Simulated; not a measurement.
Band-structure calculation of La3Sb

The run: band-structure calculation of La3Sb (Pm-3m, 4 atoms in the cell). Method and program: DFT, r2SCAN, PAW with the program's default frozen-core files, scalar-relativistic, no spin polarisation.

Its volume is 0.70 times that of the source entry. It belongs to a series of runs on one base structure; here: volume scaled by 0.7, PAW files.

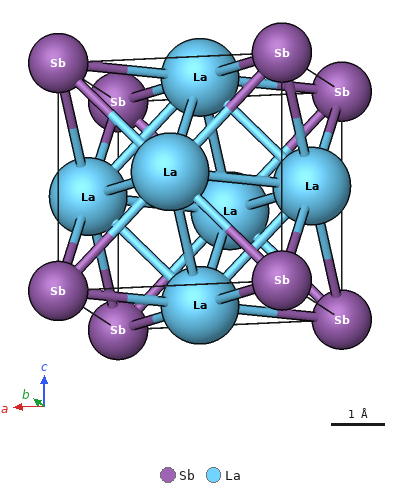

The structure (ball-and-stick view of the cell of the calculation, seen at an oblique angle).

**Input file**
```yaml
crystal:
  lattice:
    - [4.4448106156, 0.0, 0.0]
    - [0.0, 4.4448106156, 0.0]
    - [0.0, 0.0, 4.4448106156]
  atoms:
    - { symbol: Sb, position: [0.0, 0.0, 0.0] }
    - { symbol: La, position: [0.0, 0.5, 0.5] }
    - { symbol: La, position: [0.5, 0.0, 0.5] }
    - { symbol: La, position: [0.5, 0.5, 0.0] }
kpoints:
  mp_grid: { grid: [7, 7, 7] }
  band_path:
    path:
      - [0.0, 0.0, 0.0]
      - [0.0, 0.5, 0.0]
      - [0.5, 0.5, 0.0]
      - [0.0, 0.0, 0.0]
      - [0.5, 0.5, 0.5]
      - [0.0, 0.5, 0.0]
      - [0.5, 0.5, 0.5]
      - [0.5, 0.5, 0.0]
    npoints: 14
scf:
  occupations: { method: fermi_dirac, width: 0.05 }
hamiltonian:
  xc: r2scan
  pseudopotentials: { kind: paw }
output:
  forces: true
  stress: true
  eigenvalues: true
  populations: true
  bader: true
  write_density: true
  write_potential: true
  elf: true
  volumetric_format: npy
```

Run on 1 thread of Intel Xeon (Granite Rapids), 128 GiB of memory available, shared host.

Command:
```bash
dft run input.yaml --threads 1 --pin off --max-ram 3072MiB --backend cpu --events-out ev --progress --plain --runs-dir out
```

**Output**
```
La: projections on atomic orbitals take those of the free atom [Kr 4d10] 4f0 5s2 5p6 5d1 6s2, of charge +0.00 (hamiltonian.pseudopotentials.projection_atoms); the dataset's partial waves leave at most 1.9e-5 of an orbital's norm unspanned inside its sphere
Engine: dft, x86_64-unknown-linux-gnu
Pseudopotentials: kind: paw
Pseudopotential: Sb, paw, valence charge 15, recommended cutoff 500 eV (meta_gga), Sb.paw
Pseudopotential: La, paw, valence charge 11, recommended cutoff 500 eV (meta_gga), La.paw
Functional definition: r2SCAN
  parameter k0 = 0.174
  parameter k1 = 0.065
  parameter a1 = 4.9479
  exchange = r2scan_x(k0 = k0, k1 = k1, a1 = a1)
  correlation = r2scan_c
Crystal: 4 atoms, lattice volume = 87.813 Å³
Basis set: ecut = 500 eV, 2205 PW (Γ), exchange–correlation on 144×144×144 points (64 copies of the dense FFT grid, shifted against one another)
Bands: 29, of which v1, the nominal top of the filled ones, is band 24 counted from 1 (23 counted from 0)
Symmetry: 48 space group operations
Space group: Pm-3m (ITA 221), of the structure as read, at distance tolerance 4.4e-5 Å
k-points: 20 of 343
Non-local potential: Sb, projectors of the file, l = 0: 2, l = 1: 2, l = 2: 2, l = 3: 2
Non-local potential: La, projectors of the file, l = 0: 3, l = 1: 2, l = 2: 2, l = 3: 3
PAW form: soft (Blöchl's): semilocal exchange-correlation on the pseudo side does not see the compensation charge
PAW frozen core: Sb, regenerated for the run's functional (the file was generated under x = pbe(κ = 0.804, μ = 0.2195149727645171), c = pbe(β = 0.06672455060314922))
PAW frozen core: La, regenerated for the run's functional (the file was generated under x = pbe(κ = 0.804, μ = 0.2195149727645171), c = pbe(β = 0.06672455060314922))
PAW one-centre angular grid: Sb, 590 points (default); XC on 160 Gauss nodes
PAW one-centre angular grid: La, 974 points (default); XC on 160 Gauss nodes
Initial density: superposition of atomic densities (neutral atoms: chi_scale 0, normalization atom), corrected by the library's trained network
Initial wavefunctions: pseudopotential atomic-orbital guess
Functional: x = r2scan, c = r2scan; τ floored in thin density (d = 2e-4 eV/Å³)
SCF iter   1: F=—  HF=-25292.544792 eV  |F-HF|=—  |Δ(HF+E_count)|=         —  Δρ=9.75e-3  dr2=9.96e-2  dr2_τ=6.31e-2  ethr=1.77e-3  ⟨swp⟩=5.7  Hψ=2710  notcnv=0
preconditioner: auto → Kerker (q_TF=auto, 2.467 Å⁻¹)  [metal: Δε(μ)=0.043 eV  Ē_g=12.302 eV  σ=0.050 eV  W_gap=0.20  n_scr=26 (ndim 8)  ℏωp=22.4 eV  f_vac=0.000  D(μ)=3.83/eV (n_scr^D=26)]
SCF iter   2: F=—  HF=-25292.950412 eV  |F-HF|=—  |Δ(HF+E_count)|=   4.06e-1  Δρ=5.35e-3  dr2=3.38e-2  dr2_τ=7.42e-4  ethr=2.08e-4  ⟨swp⟩=3.0  Hψ=1395  notcnv=0
SCF iter   3: F=—  HF=-25292.945182 eV  |F-HF|=—  |Δ(HF+E_count)|=   5.23e-3  Δρ=1.12e-3  dr2=1.63e-3  dr2_τ=1.15e-4  ethr=7.05e-5  ⟨swp⟩=3.0  Hψ=1076  notcnv=0
SCF iter   4: F=—  HF=-25292.945798 eV  |F-HF|=—  |Δ(HF+E_count)|=   6.16e-4  Δρ=3.75e-4  dr2=1.74e-4  dr2_τ=3.37e-6  ethr=3.40e-6  ⟨swp⟩=2.3  Hψ=1093  notcnv=0
SCF iter   5: F=—  HF=-25292.945868 eV  |F-HF|=—  |Δ(HF+E_count)|=   6.97e-5  Δρ=8.94e-5  dr2=1.35e-5  dr2_τ=1.48e-7  ethr=3.63e-7  ⟨swp⟩=2.6  Hψ=1083  notcnv=0
SCF iter   6: F=—  HF=-25292.945876 eV  |F-HF|=—  |Δ(HF+E_count)|=   8.61e-6  Δρ=2.99e-5  dr2=1.28e-6  dr2_τ=1.50e-8  ethr=2.82e-8  ⟨swp⟩=2.0  Hψ=1027  notcnv=0
SCF iter   7: F=—  HF=-25292.945876 eV  |F-HF|=—  |Δ(HF+E_count)|=   2.05e-8  Δρ=1.18e-5  dr2=1.10e-7  dr2_τ=2.02e-9  ethr=2.66e-9  ⟨swp⟩=2.0  Hψ=1023  notcnv=0
SCF iter   8: F=-25292.945876 eV  HF=-25292.945876 eV  |F-HF|=5.08e-9  |Δ(HF+E_count)|=   7.79e-8  Δρ=3.43e-6  dr2=8.01e-9  dr2_τ=2.28e-10  ethr=2.08e-10  ⟨swp⟩=11.1  Hψ=4848  notcnv=0
SCF 1 converged in 8 iterations: F = -25292.945876 eV  dr2 = 8.01e-9
  greatest PAW one-centre occupation: 0.994 electrons in one spin orbital (limit 2), on the Sb atom at site 0 (counted from 0), in its partial waves of l = 2
NSCF: frozen V_eff on 99 k-points
SCF converged after 8 iterations
Free energy (F): -25292.945876 eV
Harris-Foulkes:  -25292.945876 eV  (|F-HF|=5.08e-9)
Internal energy: -25292.912827 eV  (E = F + TS)
E sigma→0 (E₀):  -25292.929352 eV
Entropy (-TS):   -0.033049 eV (-8.262 meV/atom)
Fermi energy:    18.612715 eV
--- Per-component energies (eV) ---
  E_band       = 50.478703
  E_kinetic    = 829.374967
  E_local      = -1828.488396  (includes V_loc(G=0)·N_el)
  E_nonlocal   = 648.326570
  E_hartree    = 838.336022
  E_xc         = -541.737597
  E_vxc        = -610.397755  (∫ρ·V_xc dr)
  E_paw        = -20917.839080  (= ΣΔE_a)
  E_vpaw       = -697.863362  (= ΣTr[D̂ρ^β])
  E_aug_tail   = -0.000000  (compensation charges beyond the density's cutoff)
  E_vtau       = 32.853405  (kinetic-family band-sum trace: ∫τ·v_τ [+ j·A + Jᵃ·Aᵃ] dr)
  E_ewald      = -4321.596886
  E_core_change = 0.711574  (= ΣΔE_core)
  E_smearing   = -0.033049  (= −TS)
  E_closure    = 0.000000  (closes the sum)
  Σ components = -25292.945876   (vs F -25292.945876, Δ=0.00e0)
--- Forces (eV/Å), atoms counted from 1 ---
  atom   1  Sb    -0.00000000     0.00000000    -0.00000000
  atom   2  La     0.00000000     0.00000000     0.00000000
  atom   3  La     0.00000000    -0.00000000    -0.00000000
  atom   4  La     0.00000000    -0.00000000    -0.00000000
  max |Σ_I F_I| component: 2.72e-29 eV/Å
--- Stress (GPa, compression-positive) ---
       36.011148       0.000000       0.000000
       -0.000000      36.011148       0.000000
       -0.000000       0.000000      36.011148
  P = ⅓ Tr σ = 36.0111 GPa (360.111 kbar)
--- Band table (eV; the first three rows and the last of 20) ---
  k-point 0: bands = ["-15.4701", "-14.0879", "-14.0879", "-10.8789", "-10.8789", "-10.8789", "-10.8519", "-10.8519", "-0.1347", "-0.1347", "-0.1347", "2.2390", "2.2390", "2.2390", "3.4416", "3.4416", "3.4416", "7.6695", "15.1303", "16.3961", "16.3961", "16.4365", "16.4365", "16.4365", "17.4208", "17.4208", "17.4208", "20.3883", "21.5114"]
  k-point 1: bands = ["-15.4154", "-14.1557", "-14.0842", "-10.8799", "-10.8799", "-10.8789", "-10.8546", "-10.8519", "-0.0460", "-0.0460", "-0.0239", "2.1802", "2.1802", "2.1947", "3.1493", "3.3555", "3.3555", "7.9600", "15.3952", "15.8757", "16.2686", "16.2686", "16.5221", "16.7492", "17.7269", "17.7269", "17.7941", "20.1124", "21.3320"]
  k-point 2: bands = ["-15.2646", "-14.3355", "-14.0759", "-10.8823", "-10.8823", "-10.8788", "-10.8608", "-10.8518", "0.1946", "0.1946", "0.2994", "1.9746", "1.9746", "2.0977", "2.4740", "3.2005", "3.2005", "8.6429", "14.5957", "15.8657", "15.8657", "16.3849", "16.7508", "17.7042", "18.6814", "18.6814", "18.7292", "19.5323", "20.7647"]
  k-point 19: bands = ["-14.5973", "-14.5251", "-14.5251", "-10.8634", "-10.8628", "-10.8628", "-10.8556", "-10.8556", "-1.1592", "0.0071", "0.0507", "0.0507", "3.2639", "3.2639", "3.4393", "3.4736", "3.4736", "7.7419", "16.4025", "17.0227", "17.0227", "17.5235", "17.7743", "17.7743", "19.7718", "19.7718", "19.9798", "20.3524", "20.5486"]
--- Löwdin populations: 4 sites ---
  site symbol       q [e]
     0     Sb     14.4441
     1     La     11.1547
     2     La     11.1547
     3     La     11.1547
  spilling = 0.001910 (of n_electrons = 48.000000)
--- Bader charges: 4 sites ---
  site symbol  charge [e]  shift [e]
     0     Sb     -1.4066     0.0000
     1     La      0.4689     0.0000
     2     La      0.4689     0.0000
     3     La      0.4689     0.0000
  estimated error of the sums over rays = 3.9e-4 e
```

**File populations.tsv**
```
# site	symbol	l	j	q
# orbitals = lowdin
# n_electrons = 48.000000
# spilling = 0.001910
# projection_atom_La: [Kr 4d10] 4f0 5s2 5p6 5d1 6s2
0	Sb	0_5S	-	1.267095
0	Sb	1_5P	-	3.192481
0	Sb	2_4D	-	9.984521
1	La	0_5S	-	1.809512
1	La	0_6S	-	0.436130
1	La	1_5P	-	5.701411
1	La	2_5D	-	2.903551
1	La	3_4F	-	0.304140
2	La	0_5S	-	1.809512
2	La	0_6S	-	0.436130
2	La	1_5P	-	5.701411
2	La	2_5D	-	2.903551
2	La	3_4F	-	0.304140
3	La	0_5S	-	1.809512
3	La	0_6S	-	0.436130
3	La	1_5P	-	5.701411
3	La	2_5D	-	2.903551
3	La	3_4F	-	0.304140
```

**File rho_z.tsv**
```
# z_ang	rho[e/angstrom^3]
# format = dft-planar-average/11
# lattice	4.444810616	0.000000000	0.000000000
# lattice	0.000000000	4.444810616	0.000000000
# lattice	0.000000000	0.000000000	4.444810616
# sites	4
# site	51	0.000000000	0.000000000	0.000000000
# site	57	0.000000000	2.222405308	2.222405308
# site	57	2.222405308	0.000000000	2.222405308
# site	57	2.222405308	2.222405308	0.000000000
0.000000	1.096626e0
0.123467	1.040881e0
0.246934	8.997800e-1
0.370401	7.303870e-1
0.493868	5.799062e-1
0.617335	4.651726e-1
0.740802	3.821382e-1
0.864269	3.241409e-1
0.987736	2.901188e-1
1.111203	2.828081e-1
1.234670	3.044423e-1
1.358137	3.530196e-1
1.481604	4.197396e-1
1.605071	4.901853e-1
1.728537	5.506172e-1
1.852004	5.944878e-1
1.975471	6.226791e-1
2.098938	6.384519e-1
2.222405	6.435989e-1
2.345872	6.384519e-1
2.469339	6.226791e-1
2.592806	5.944878e-1
2.716273	5.506172e-1
2.839740	4.901853e-1
2.963207	4.197396e-1
3.086674	3.530196e-1
3.210141	3.044423e-1
3.333608	2.828081e-1
3.457075	2.901188e-1
3.580542	3.241409e-1
3.704009	3.821382e-1
3.827476	4.651726e-1
3.950943	5.799062e-1
4.074410	7.303870e-1
4.197877	8.997800e-1
4.321344	1.040881e0
```

**File v_z.tsv**
```
# z_ang	v_es[eV]	v_tot[eV]
# format = dft-planar-average/11
# xc	r2scan
# density_cutoff_ev	2000
# datasets	Sb=:simpson_from_first_knot:soft:shift=0	La=:simpson_from_first_knot:soft:shift=0
# lattice	4.444810616	0.000000000	0.000000000
# lattice	0.000000000	4.444810616	0.000000000
# lattice	0.000000000	0.000000000	4.444810616
# sites	4
# site	51	0.000000000	0.000000000	0.000000000
# site	57	0.000000000	2.222405308	2.222405308
# site	57	2.222405308	0.000000000	2.222405308
# site	57	2.222405308	2.222405308	0.000000000
0.000000	6.337243e0	-7.558468e0
0.123467	6.395602e0	-7.455110e0
0.246934	6.647844e0	-7.002201e0
0.370401	7.243237e0	-6.114199e0
0.493868	8.269836e0	-4.639650e0
0.617335	9.692224e0	-2.662342e0
0.740802	1.131457e1	-5.122469e-1
0.864269	1.280935e1	1.515095e0
0.987736	1.380909e1	2.867798e0
1.111203	1.405893e1	3.162791e0
1.234670	1.348507e1	2.301618e0
1.358137	1.206195e1	4.045148e-1
1.481604	1.000374e1	-2.256537e0
1.605071	7.754705e0	-5.119941e0
1.728537	5.784598e0	-7.491336e0
1.852004	4.412538e0	-9.118460e0
1.975471	3.693739e0	-1.001886e1
2.098938	3.464112e0	-1.033770e1
2.222405	3.436485e0	-1.038402e1
2.345872	3.464112e0	-1.033770e1
2.469339	3.693739e0	-1.001886e1
2.592806	4.412538e0	-9.118460e0
2.716273	5.784598e0	-7.491336e0
2.839740	7.754705e0	-5.119941e0
2.963207	1.000374e1	-2.256537e0
3.086674	1.206195e1	4.045148e-1
3.210141	1.348507e1	2.301618e0
3.333608	1.405893e1	3.162791e0
3.457075	1.380909e1	2.867798e0
3.580542	1.280935e1	1.515095e0
3.704009	1.131457e1	-5.122469e-1
3.827476	9.692224e0	-2.662342e0
3.950943	8.269836e0	-4.639650e0
4.074410	7.243237e0	-6.114199e0
4.197877	6.647844e0	-7.002201e0
4.321344	6.395602e0	-7.455110e0
```

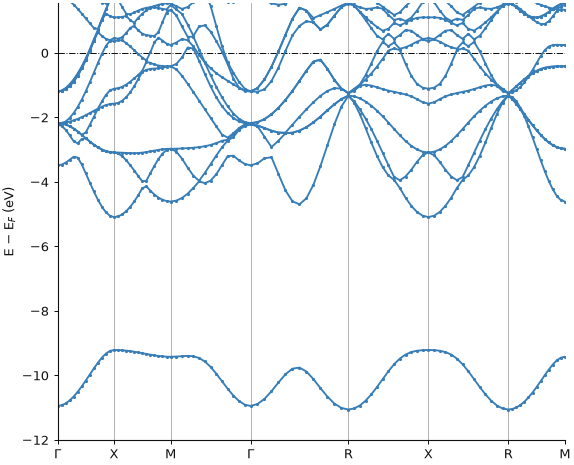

Band structure along Γ–X–M–Γ–R–X–R–M, with energies from the Fermi level. Bands cross the Fermi level: a metal at this level of theory.

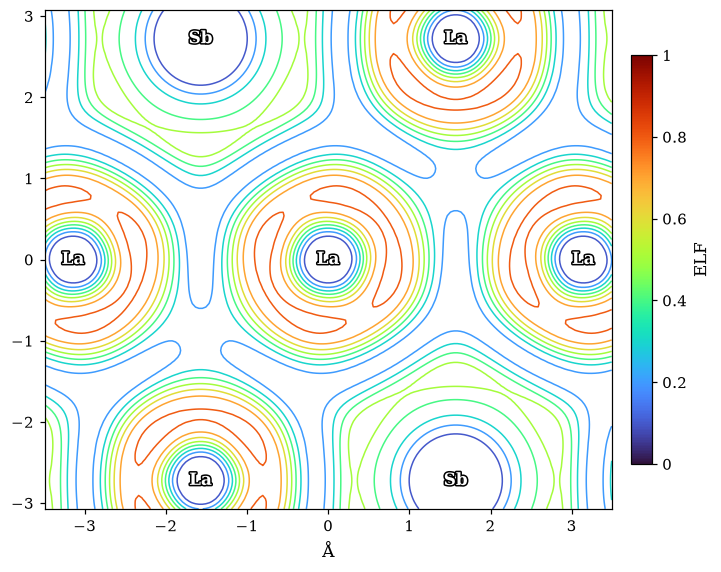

ELF on the (111) plane of the conventional cell. The plane passes through Sb and La nuclei. La–Sb (3.14 Å): the ELF peaks at about 0.50 in the valence shell of Sb, 1.3 Å from its nucleus, and drops to about 0.15 between the two atoms; no localised pair between them. La–La (3.14 Å): the ELF is about 0.15 at the midpoint; no shared electron pair. The strong features right at La lie inside the PAW spheres (semicore, d or f shells) and say nothing about bonding. The fields are those of the smooth PAW valence density.

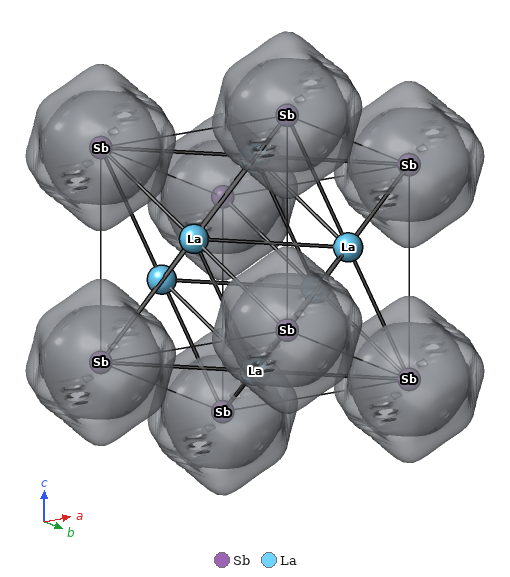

Isosurface of the ELF at 0.5 (grey), seen at an oblique angle. Core shells and regions of very low density are left out. Sticks mark near contacts. The outline is the cell set on symmetry axes. Profiles from the grid: La–Sb (3.14 Å): the ELF peaks at about 0.50 in the valence shell of Sb, 1.3 Å from its nucleus, and drops to about 0.15 between the two atoms; no localised pair between them. La–La (3.14 Å): the ELF is about 0.15 at the midpoint (no localised pair between them).

**Key numbers**

| quantity | value |
| --- | --- |
| outcome | converged |
| space group (tolerance 0.01 Å) | Pm-3m (221) |
| electrons treated | 48 |
| free energy | −25292.9459 eV |
| Fermi energy | 18.613 eV |
| pressure | 36.01 GPa |
| electronic character | metal |
| largest force (length of the vector) | under 0.001 eV/Å |
| wall time | 21 s |
| peak memory | 0.62 GiB |

**Notes**

The cell is under a pressure of 36 GPa at this level, so it is not at its equilibrium volume.
